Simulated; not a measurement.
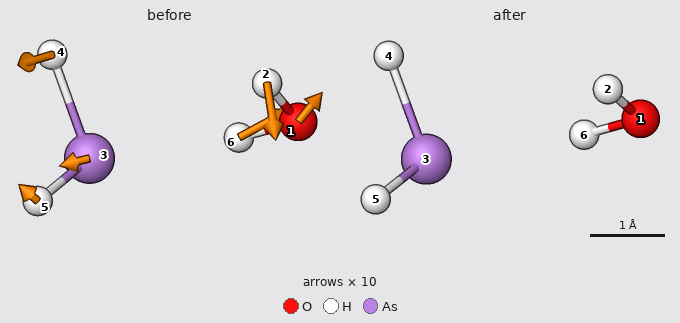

The structure of AsH₄O (charge −1) before (left) and after (right) a relaxation, at one scale. The orange arrows give the displacements, 10 times their true length.

The picture is a ball-and-stick view, seen at a tilt.

Computed with RKS PBE0-D4/def2-TZVPD. (force threshold 0.005 eV/Å; at most 200 steps)

Question: What changed between the two?

Answer: Over 10 accepted moves (12 points after the start) the energy falls by 0.51 kcal/mol. Largest force component: 0.78 eV/Å at the start, 0.0018 eV/Å at the end. The line search rejected the trial steps at points 2, 8 of the run. The forces were under the threshold at step 6, but the run went on from there. The atom that moves furthest after the best rigid fit is H2 (0.092 Å). By element the largest moves are H 0.092 Å, O 0.054 Å, As 0.045 Å. Among the contacts that change: O1–H6 1.023 → 0.996 Å, As3–H4 1.554 → 1.537 Å, O1–H2 0.974 → 0.961 Å. The run took of the order of 50 core-seconds on a shared host.

Limits of the set-up: the start holds two separate molecules, 2.3 Å apart at their closest, whose relative position is a soft coordinate.
